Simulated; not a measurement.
CH$_{6}$BF: molecular dynamics (part 1 of 3)

CH$_{6}$BF, computed with RKS PBE-D4/def2-mTZVP.

It belongs to a series of runs on one base structure; here: dynamics from the highest image of the converged band. Figures and captions count atoms from 1; the log counts them from 0 in places.

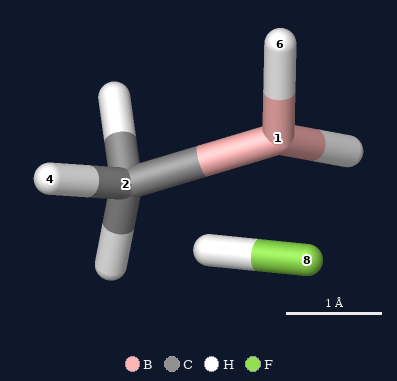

**Figure 1.** The structure as given in the input (stick view, seen at a tilt; atoms are numbered from 1 in the order of the input). Bond lengths as drawn: B–C 1.71 Å, B–H 1.20 Å, C–H 1.10 Å and F–H 1.15 Å.

### Summary

| quantity | value |
| --- | --- |
| outcome | finished |
| mean temperature over the second half | 432 K |
| trajectory | 200 steps, 100 fs |
| ensemble | nve |
| temperature in the input | 100.0 K |
| time step | 0.5 fs |
| potential energy (last step) | −4523.2189 eV |
| mean-field energy (last step) | −4523.1404 eV |
| largest force (length of the vector) (last step) | 0.775 eV/Å |
| hardware | 1 thread of Arm Neoverse V1, 24 GiB of memory available, shared host |
| wall time | 6.1 min |
| peak memory | 0.14 GiB |

### Notes

So short a trajectory is not equilibrated.

### Input
```yaml
crystal:
  periodic: [false, false, false]
  atoms:
    - { symbol: B, position_ang: [-0.026202, -0.218694, 0.202256] }
    - { symbol: C, position_ang: [-0.023749, -0.024752, 1.90174] }
    - { symbol: H, position_ang: [-0.969414, -0.10732, 2.455114] }
    - { symbol: H, position_ang: [0.815488, -0.380644, 2.519001] }
    - { symbol: H, position_ang: [0.160358, 1.057053, 1.778045] }
    - { symbol: H, position_ang: [1.052282, -0.004452, -0.272168] }
    - { symbol: H, position_ang: [-1.02211, 0.234115, -0.284011] }
    - { symbol: F, position_ang: [-0.209194, -1.883753, 0.239231] }
    - { symbol: H, position_ang: [-0.133958, -1.288952, 1.220892] }
basis:
  gaussian: { orbitals: def2-mTZVP }
hamiltonian:
  xc: pbe
  dispersion: d4
md:
  timestep: 0.5
  n_steps: 200
  ensemble: nve
  temperature: 100.0
  initial_velocities: maxwell_boltzmann
  seed: 4419
```

Launch command:
```bash
dft run input.yaml --threads 1 --pin off --max-ram 2048MiB --backend cpu --events-out ev --progress --plain --runs-dir out
```

### The program's output
```
Engine: dft, aarch64-unknown-linux-gnu
Functional definition: PBE
  parameter kappa = 0.804
  parameter beta = 0.06672455060314922
  exchange = pbe_x(kappa = kappa, mu = beta*pi^2/3)
  correlation = pbe_c(beta = beta)
765 factors; their error is unknown
mean field evaluation 1: about -4515.1669 eV, gradient 5.8e1 eV
mean field evaluation 2: about -4507.5026 eV, gradient 7.4e1 eV
mean field evaluation 4: about -4522.7486 eV, gradient 9.1e0 eV
mean field evaluation 8: about -4522.8644 eV, gradient 5.5e-2 eV
mean field evaluation 16: about -4522.8257 eV, gradient 5.5e-5 eV
mean field -4522.82574249 eV, -166.2107803550 hartree, gradient 5.4e-5 eV, S^2 0.000000; 0 other end points of the search recorded, 0 dependent functions left out
the calculation of the forces begins
reference -4522.82578003 eV, -166.2107817348 hartree; 13, 13 occupied and 62, 62 virtual orbitals, 765 factors
md step     0: t =     0.00 fs  T =   100.0 K  F+E_penalty+E_count = -4522.92263313 eV  E_kin = 0.090482 eV  conserved = -4522.83215113 eV  (26 SCF iters)
these checks for a lower state are left out or cut short: starts, cluster_reference, orbital_swaps, neighbouring_geometries, increment
765 factors; their error is unknown
mean field -4522.82363790 eV, -166.2107030128 hartree, gradient 8.4e-6 eV, S^2 0.000000; 0 other end points of the search recorded, 0 dependent functions left out
the calculation of the forces begins
reference -4522.82367547 eV, -166.2107043937 hartree; 13, 13 occupied and 62, 62 virtual orbitals, 765 factors
md step     1: t =     0.50 fs  T =    97.7 K  F+E_penalty+E_count = -4522.92054346 eV  E_kin = 0.088416 eV  conserved = -4522.83212783 eV  (31 SCF iters)
[... from here on the SCF iterations and repeated set-up lines of each step are left out, up to the last step ...]
md step     2: t =     1.00 fs  T =    91.2 K  F+E_penalty+E_count = -4522.91456477 eV  E_kin = 0.082514 eV  conserved = -4522.83205086 eV  (31 SCF iters)
md step     3: t =     1.50 fs  T =    81.8 K  F+E_penalty+E_count = -4522.90592358 eV  E_kin = 0.073986 eV  conserved = -4522.83193791 eV  (31 SCF iters)
md step     4: t =     2.00 fs  T =    71.4 K  F+E_penalty+E_count = -4522.89639790 eV  E_kin = 0.064578 eV  conserved = -4522.83181986 eV  (31 SCF iters)
md step     5: t =     2.50 fs  T =    62.0 K  F+E_penalty+E_count = -4522.88783631 eV  E_kin = 0.056105 eV  conserved = -4522.83173107 eV  (31 SCF iters)
md step     6: t =     3.00 fs  T =    55.2 K  F+E_penalty+E_count = -4522.88162620 eV  E_kin = 0.049929 eV  conserved = -4522.83169701 eV  (30 SCF iters)
md step     7: t =     3.50 fs  T =    51.5 K  F+E_penalty+E_count = -4522.87830293 eV  E_kin = 0.046579 eV  conserved = -4522.83172415 eV  (31 SCF iters)
md step     8: t =     4.00 fs  T =    50.5 K  F+E_penalty+E_count = -4522.87745089 eV  E_kin = 0.045653 eV  conserved = -4522.83179754 eV  (31 SCF iters)
md step     9: t =     4.50 fs  T =    50.9 K  F+E_penalty+E_count = -4522.87792973 eV  E_kin = 0.046042 eV  conserved = -4522.83188794 eV  (31 SCF iters)
md step    10: t =     5.00 fs  T =    51.2 K  F+E_penalty+E_count = -4522.87832235 eV  E_kin = 0.046359 eV  conserved = -4522.83196378 eV  (31 SCF iters)
md step    11: t =     5.50 fs  T =    50.2 K  F+E_penalty+E_count = -4522.87742343 eV  E_kin = 0.045421 eV  conserved = -4522.83200230 eV  (31 SCF iters)
md step    12: t =     6.00 fs  T =    47.1 K  F+E_penalty+E_count = -4522.87459838 eV  E_kin = 0.042603 eV  conserved = -4522.83199529 eV  (31 SCF iters)
md step    13: t =     6.50 fs  T =    42.0 K  F+E_penalty+E_count = -4522.86992067 eV  E_kin = 0.037972 eV  conserved = -4522.83194865 eV  (31 SCF iters)
md step    14: t =     7.00 fs  T =    35.6 K  F+E_penalty+E_count = -4522.86408923 eV  E_kin = 0.032211 eV  conserved = -4522.83187784 eV  (31 SCF iters)
md step    15: t =     7.50 fs  T =    29.2 K  F+E_penalty+E_count = -4522.85819272 eV  E_kin = 0.026391 eV  conserved = -4522.83180190 eV  (31 SCF iters)
md step    16: t =     8.00 fs  T =    24.0 K  F+E_penalty+E_count = -4522.85341147 eV  E_kin = 0.021673 eV  conserved = -4522.83173861 eV  (46 SCF iters)
md step    17: t =     8.50 fs  T =    21.0 K  F+E_penalty+E_count = -4522.85073677 eV  E_kin = 0.019036 eV  conserved = -4522.83170077 eV  (31 SCF iters)
md step    18: t =     9.00 fs  T =    21.1 K  F+E_penalty+E_count = -4522.85076411 eV  E_kin = 0.019069 eV  conserved = -4522.83169477 eV  (31 SCF iters)
md step    19: t =     9.50 fs  T =    24.2 K  F+E_penalty+E_count = -4522.85358857 eV  E_kin = 0.021868 eV  conserved = -4522.83172020 eV  (31 SCF iters)
md step    20: t =    10.00 fs  T =    29.9 K  F+E_penalty+E_count = -4522.85880942 eV  E_kin = 0.027039 eV  conserved = -4522.83177050 eV  (31 SCF iters)
md step    21: t =    10.50 fs  T =    37.4 K  F+E_penalty+E_count = -4522.86563409 eV  E_kin = 0.033800 eV  conserved = -4522.83183449 eV  (31 SCF iters)
md step    22: t =    11.00 fs  T =    45.5 K  F+E_penalty+E_count = -4522.87305695 eV  E_kin = 0.041158 eV  conserved = -4522.83189852 eV  (31 SCF iters)
md step    23: t =    11.50 fs  T =    53.2 K  F+E_penalty+E_count = -4522.88007616 eV  E_kin = 0.048127 eV  conserved = -4522.83194938 eV  (31 SCF iters)
md step    24: t =    12.00 fs  T =    59.6 K  F+E_penalty+E_count = -4522.88590266 eV  E_kin = 0.053925 eV  conserved = -4522.83197728 eV  (31 SCF iters)
md step    25: t =    12.50 fs  T =    64.3 K  F+E_penalty+E_count = -4522.89011352 eV  E_kin = 0.058135 eV  conserved = -4522.83197812 eV  (31 SCF iters)
md step    26: t =    13.00 fs  T =    67.2 K  F+E_penalty+E_count = -4522.89271368 eV  E_kin = 0.060759 eV  conserved = -4522.83195452 eV  (31 SCF iters)
md step    27: t =    13.50 fs  T =    68.7 K  F+E_penalty+E_count = -4522.89409231 eV  E_kin = 0.062178 eV  conserved = -4522.83191473 eV  (31 SCF iters)
md step    28: t =    14.00 fs  T =    69.6 K  F+E_penalty+E_count = -4522.89489020 eV  E_kin = 0.063020 eV  conserved = -4522.83187033 eV  (31 SCF iters)
md step    29: t =    14.50 fs  T =    70.7 K  F+E_penalty+E_count = -4522.89581616 eV  E_kin = 0.063983 eV  conserved = -4522.83183317 eV  (31 SCF iters)
md step    30: t =    15.00 fs  T =    72.6 K  F+E_penalty+E_count = -4522.89745958 eV  E_kin = 0.065647 eV  conserved = -4522.83181278 eV  (31 SCF iters)
md step    31: t =    15.50 fs  T =    75.5 K  F+E_penalty+E_count = -4522.90014144 eV  E_kin = 0.068327 eV  conserved = -4522.83181440 eV  (30 SCF iters)
md step    32: t =    16.00 fs  T =    79.6 K  F+E_penalty+E_count = -4522.90383664 eV  E_kin = 0.071999 eV  conserved = -4522.83183736 eV  (31 SCF iters)
md step    33: t =    16.50 fs  T =    84.3 K  F+E_penalty+E_count = -4522.90818921 eV  E_kin = 0.076314 eV  conserved = -4522.83187494 eV  (31 SCF iters)
md step    34: t =    17.00 fs  T =    89.2 K  F+E_penalty+E_count = -4522.91262132 eV  E_kin = 0.080705 eV  conserved = -4522.83191595 eV  (31 SCF iters)
md step    35: t =    17.50 fs  T =    93.5 K  F+E_penalty+E_count = -4522.91650831 eV  E_kin = 0.084560 eV  conserved = -4522.83194842 eV  (31 SCF iters)
md step    36: t =    18.00 fs  T =    96.6 K  F+E_penalty+E_count = -4522.91936467 eV  E_kin = 0.087401 eV  conserved = -4522.83196353 eV  (31 SCF iters)
md step    37: t =    18.50 fs  T =    98.4 K  F+E_penalty+E_count = -4522.92098016 eV  E_kin = 0.089021 eV  conserved = -4522.83195877 eV  (31 SCF iters)
md step    38: t =    19.00 fs  T =    98.9 K  F+E_penalty+E_count = -4522.92146382 eV  E_kin = 0.089526 eV  conserved = -4522.83193740 eV  (31 SCF iters)
md step    39: t =    19.50 fs  T =    98.7 K  F+E_penalty+E_count = -4522.92119491 eV  E_kin = 0.089288 eV  conserved = -4522.83190682 eV  (31 SCF iters)
md step    40: t =    20.00 fs  T =    98.2 K  F+E_penalty+E_count = -4522.92071096 eV  E_kin = 0.088836 eV  conserved = -4522.83187475 eV  (30 SCF iters)
md step    41: t =    20.50 fs  T =    98.1 K  F+E_penalty+E_count = -4522.92058756 eV  E_kin = 0.088742 eV  conserved = -4522.83184561 eV  (31 SCF iters)
md step    42: t =    21.00 fs  T =    99.0 K  F+E_penalty+E_count = -4522.92136165 eV  E_kin = 0.089542 eV  conserved = -4522.83181939 eV  (31 SCF iters)
md step    43: t =    21.50 fs  T =   101.4 K  F+E_penalty+E_count = -4522.92351320 eV  E_kin = 0.091718 eV  conserved = -4522.83179523 eV  (31 SCF iters)
md step    44: t =    22.00 fs  T =   105.8 K  F+E_penalty+E_count = -4522.92746565 eV  E_kin = 0.095691 eV  conserved = -4522.83177466 eV  (31 SCF iters)
md step    45: t =    22.50 fs  T =   112.5 K  F+E_penalty+E_count = -4522.93356199 eV  E_kin = 0.101800 eV  conserved = -4522.83176157 eV  (31 SCF iters)
md step    46: t =    23.00 fs  T =   121.8 K  F+E_penalty+E_count = -4522.94200662 eV  E_kin = 0.110245 eV  conserved = -4522.83176161 eV  (46 SCF iters)
md step    47: t =    23.50 fs  T =   133.7 K  F+E_penalty+E_count = -4522.95278315 eV  E_kin = 0.121003 eV  conserved = -4522.83178027 eV  (31 SCF iters)
md step    48: t =    24.00 fs  T =   147.8 K  F+E_penalty+E_count = -4522.96557813 eV  E_kin = 0.133758 eV  conserved = -4522.83181982 eV  (31 SCF iters)
md step    49: t =    24.50 fs  T =   163.4 K  F+E_penalty+E_count = -4522.97975754 eV  E_kin = 0.147881 eV  conserved = -4522.83187629 eV  (30 SCF iters)
md step    50: t =    25.00 fs  T =   179.6 K  F+E_penalty+E_count = -4522.99443939 eV  E_kin = 0.162501 eV  conserved = -4522.83193830 eV  (30 SCF iters)
md step    51: t =    25.50 fs  T =   195.3 K  F+E_penalty+E_count = -4523.00867618 eV  E_kin = 0.176687 eV  conserved = -4522.83198920 eV  (30 SCF iters)
md step    52: t =    26.00 fs  T =   209.7 K  F+E_penalty+E_count = -4523.02171342 eV  E_kin = 0.189701 eV  conserved = -4522.83201224 eV  (29 SCF iters)
md step    53: t =    26.50 fs  T =   222.4 K  F+E_penalty+E_count = -4523.03324690 eV  E_kin = 0.201250 eV  conserved = -4522.83199652 eV  (30 SCF iters)
md step    54: t =    27.00 fs  T =   233.9 K  F+E_penalty+E_count = -4523.04358205 eV  E_kin = 0.211639 eV  conserved = -4522.83194300 eV  (30 SCF iters)
md step    55: t =    27.50 fs  T =   245.1 K  F+E_penalty+E_count = -4523.05361049 eV  E_kin = 0.221744 eV  conserved = -4522.83186641 eV  (30 SCF iters)
md step    56: t =    28.00 fs  T =   257.3 K  F+E_penalty+E_count = -4523.06457508 eV  E_kin = 0.232783 eV  conserved = -4522.83179242 eV  (30 SCF iters, 3 dispersion substeps)
md step    57: t =    28.50 fs  T =   271.8 K  F+E_penalty+E_count = -4523.07767202 eV  E_kin = 0.245923 eV  conserved = -4522.83174900 eV  (29 SCF iters, 3 dispersion substeps)
md step    58: t =    29.00 fs  T =   289.4 K  F+E_penalty+E_count = -4523.09361611 eV  E_kin = 0.261860 eV  conserved = -4522.83175624 eV  (30 SCF iters, 3 dispersion substeps)
md step    59: t =    29.50 fs  T =   310.0 K  F+E_penalty+E_count = -4523.11233219 eV  E_kin = 0.280515 eV  conserved = -4522.83181713 eV  (29 SCF iters, 3 dispersion substeps)
md step    60: t =    30.00 fs  T =   332.7 K  F+E_penalty+E_count = -4523.13291365 eV  E_kin = 0.301001 eV  conserved = -4522.83191309 eV  (30 SCF iters, 3 dispersion substeps)
md step    61: t =    30.50 fs  T =   355.8 K  F+E_penalty+E_count = -4523.15390576 eV  E_kin = 0.321897 eV  conserved = -4522.83200914 eV  (30 SCF iters, 3 dispersion substeps)
md step    62: t =    31.00 fs  T =   377.7 K  F+E_penalty+E_count = -4523.17383653 eV  E_kin = 0.341769 eV  conserved = -4522.83206784 eV  (29 SCF iters, 3 dispersion substeps)
md step    63: t =    31.50 fs  T =   397.5 K  F+E_penalty+E_count = -4523.19177823 eV  E_kin = 0.359709 eV  conserved = -4522.83206925 eV  (30 SCF iters, 3 dispersion substeps)
md step    64: t =    32.00 fs  T =   415.1 K  F+E_penalty+E_count = -4523.20764224 eV  E_kin = 0.375616 eV  conserved = -4522.83202633 eV  (30 SCF iters, 3 dispersion substeps)
md step    65: t =    32.50 fs  T =   431.0 K  F+E_penalty+E_count = -4523.22198906 eV  E_kin = 0.390008 eV  conserved = -4522.83198129 eV  (29 SCF iters, 3 dispersion substeps)
md step    66: t =    33.00 fs  T =   445.9 K  F+E_penalty+E_count = -4523.23541764 eV  E_kin = 0.403439 eV  conserved = -4522.83197858 eV  (29 SCF iters, 3 dispersion substeps)
md step    67: t =    33.50 fs  T =   459.7 K  F+E_penalty+E_count = -4523.24793364 eV  E_kin = 0.415903 eV  conserved = -4522.83203091 eV  (29 SCF iters, 3 dispersion substeps)
md step    68: t =    34.00 fs  T =   471.6 K  F+E_penalty+E_count = -4523.25878103 eV  E_kin = 0.426673 eV  conserved = -4522.83210813 eV  (29 SCF iters, 3 dispersion substeps)
md step    69: t =    34.50 fs  T =   480.5 K  F+E_penalty+E_count = -4523.26689107 eV  E_kin = 0.434731 eV  conserved = -4522.83215980 eV  (29 SCF iters, 3 dispersion substeps)
md step    70: t =    35.00 fs  T =   485.7 K  F+E_penalty+E_count = -4523.27161999 eV  E_kin = 0.439468 eV  conserved = -4522.83215176 eV  (29 SCF iters, 3 dispersion substeps)
md step    71: t =    35.50 fs  T =   487.6 K  F+E_penalty+E_count = -4523.27324758 eV  E_kin = 0.441161 eV  conserved = -4522.83208636 eV  (30 SCF iters, 3 dispersion substeps)
md step    72: t =    36.00 fs  T =   487.3 K  F+E_penalty+E_count = -4523.27293160 eV  E_kin = 0.440935 eV  conserved = -4522.83199680 eV  (30 SCF iters, 3 dispersion substeps)
md step    73: t =    36.50 fs  T =   486.6 K  F+E_penalty+E_count = -4523.27219176 eV  E_kin = 0.440265 eV  conserved = -4522.83192648 eV  (30 SCF iters, 3 dispersion substeps)
md step    74: t =    37.00 fs  T =   486.6 K  F+E_penalty+E_count = -4523.27222990 eV  E_kin = 0.440321 eV  conserved = -4522.83190878 eV  (27 SCF iters, 3 dispersion substeps)
md step    75: t =    37.50 fs  T =   487.9 K  F+E_penalty+E_count = -4523.27339790 eV  E_kin = 0.441442 eV  conserved = -4522.83195561 eV  (29 SCF iters, 3 dispersion substeps)
md step    76: t =    38.00 fs  T =   489.5 K  F+E_penalty+E_count = -4523.27499904 eV  E_kin = 0.442944 eV  conserved = -4522.83205514 eV  (29 SCF iters, 3 dispersion substeps)
md step    77: t =    38.50 fs  T =   489.9 K  F+E_penalty+E_count = -4523.27546964 eV  E_kin = 0.443295 eV  conserved = -4522.83217509 eV  (29 SCF iters, 3 dispersion substeps)
md step    78: t =    39.00 fs  T =   487.0 K  F+E_penalty+E_count = -4523.27289175 eV  E_kin = 0.440622 eV  conserved = -4522.83226992 eV  (46 SCF iters, 3 dispersion substeps)
md step    79: t =    39.50 fs  T =   479.0 K  F+E_penalty+E_count = -4523.26571723 eV  E_kin = 0.433424 eV  conserved = -4522.83229285 eV  (29 SCF iters, 3 dispersion substeps)
md step    80: t =    40.00 fs  T =   465.6 K  F+E_penalty+E_count = -4523.25350371 eV  E_kin = 0.421289 eV  conserved = -4522.83221432 eV  (28 SCF iters, 3 dispersion substeps)
md step    81: t =    40.50 fs  T =   448.0 K  F+E_penalty+E_count = -4523.23736947 eV  E_kin = 0.405326 eV  conserved = -4522.83204311 eV  (29 SCF iters, 3 dispersion substeps)
md step    82: t =    41.00 fs  T =   428.8 K  F+E_penalty+E_count = -4523.21985255 eV  E_kin = 0.388017 eV  conserved = -4522.83183549 eV  (29 SCF iters, 3 dispersion substeps)
md step    83: t =    41.50 fs  T =   411.5 K  F+E_penalty+E_count = -4523.20405147 eV  E_kin = 0.372375 eV  conserved = -4522.83167667 eV  (28 SCF iters, 3 dispersion substeps)
md step    84: t =    42.00 fs  T =   398.7 K  F+E_penalty+E_count = -4523.19234634 eV  E_kin = 0.360712 eV  conserved = -4522.83163452 eV  (29 SCF iters, 3 dispersion substeps)
md step    85: t =    42.50 fs  T =   390.9 K  F+E_penalty+E_count = -4523.18538608 eV  E_kin = 0.353669 eV  conserved = -4522.83171699 eV  (29 SCF iters, 3 dispersion substeps)
md step    86: t =    43.00 fs  T =   386.9 K  F+E_penalty+E_count = -4523.18196306 eV  E_kin = 0.350094 eV  conserved = -4522.83186898 eV  (29 SCF iters, 3 dispersion substeps)
md step    87: t =    43.50 fs  T =   384.4 K  F+E_penalty+E_count = -4523.17982439 eV  E_kin = 0.347814 eV  conserved = -4522.83201069 eV  (29 SCF iters, 3 dispersion substeps)
md step    88: t =    44.00 fs  T =   381.0 K  F+E_penalty+E_count = -4523.17686399 eV  E_kin = 0.344780 eV  conserved = -4522.83208398 eV  (29 SCF iters, 3 dispersion substeps)
md step    89: t =    44.50 fs  T =   375.7 K  F+E_penalty+E_count = -4523.17201234 eV  E_kin = 0.339939 eV  conserved = -4522.83207353 eV  (30 SCF iters, 3 dispersion substeps)
md step    90: t =    45.00 fs  T =   368.6 K  F+E_penalty+E_count = -4523.16548621 eV  E_kin = 0.333486 eV  conserved = -4522.83200010 eV  (29 SCF iters, 3 dispersion substeps)
md step    91: t =    45.50 fs  T =   360.9 K  F+E_penalty+E_count = -4523.15847655 eV  E_kin = 0.326575 eV  conserved = -4522.83190177 eV  (30 SCF iters, 3 dispersion substeps)
md step    92: t =    46.00 fs  T =   354.5 K  F+E_penalty+E_count = -4523.15255296 eV  E_kin = 0.320736 eV  conserved = -4522.83181713 eV  (30 SCF iters, 3 dispersion substeps)
md step    93: t =    46.50 fs  T =   350.7 K  F+E_penalty+E_count = -4523.14905104 eV  E_kin = 0.317276 eV  conserved = -4522.83177455 eV  (30 SCF iters, 3 dispersion substeps)
md step    94: t =    47.00 fs  T =   350.2 K  F+E_penalty+E_count = -4523.14862334 eV  E_kin = 0.316838 eV  conserved = -4522.83178554 eV  (30 SCF iters, 3 dispersion substeps)
md step    95: t =    47.50 fs  T =   352.8 K  F+E_penalty+E_count = -4523.15106789 eV  E_kin = 0.319228 eV  conserved = -4522.83184006 eV  (30 SCF iters, 3 dispersion substeps)
md step    96: t =    48.00 fs  T =   357.6 K  F+E_penalty+E_count = -4523.15549978 eV  E_kin = 0.323592 eV  conserved = -4522.83190784 eV  (29 SCF iters, 3 dispersion substeps)
md step    97: t =    48.50 fs  T =   363.5 K  F+E_penalty+E_count = -4523.16083594 eV  E_kin = 0.328886 eV  conserved = -4522.83194945 eV  (29 SCF iters, 3 dispersion substeps)
md step    98: t =    49.00 fs  T =   369.6 K  F+E_penalty+E_count = -4523.16640233 eV  E_kin = 0.334463 eV  conserved = -4522.83193957 eV  (29 SCF iters, 3 dispersion substeps)
md step    99: t =    49.50 fs  T =   376.2 K  F+E_penalty+E_count = -4523.17230669 eV  E_kin = 0.340417 eV  conserved = -4522.83189008 eV  (29 SCF iters, 3 dispersion substeps)
md step   100: t =    50.00 fs  T =   383.9 K  F+E_penalty+E_count = -4523.17924191 eV  E_kin = 0.347391 eV  conserved = -4522.83185124 eV  (29 SCF iters, 3 dispersion substeps)
md step   101: t =    50.50 fs  T =   393.3 K  F+E_penalty+E_count = -4523.18772852 eV  E_kin = 0.355851 eV  conserved = -4522.83187786 eV  (28 SCF iters, 3 dispersion substeps)
md step   102: t =    51.00 fs  T =   403.8 K  F+E_penalty+E_count = -4523.19730639 eV  E_kin = 0.365324 eV  conserved = -4522.83198262 eV  (30 SCF iters, 3 dispersion substeps)
md step   103: t =    51.50 fs  T =   413.6 K  F+E_penalty+E_count = -4523.20635775 eV  E_kin = 0.374239 eV  conserved = -4522.83211922 eV  (30 SCF iters, 3 dispersion substeps)
md step   104: t =    52.00 fs  T =   420.6 K  F+E_penalty+E_count = -4523.21279961 eV  E_kin = 0.380586 eV  conserved = -4522.83221408 eV  (30 SCF iters, 3 dispersion substeps)
```
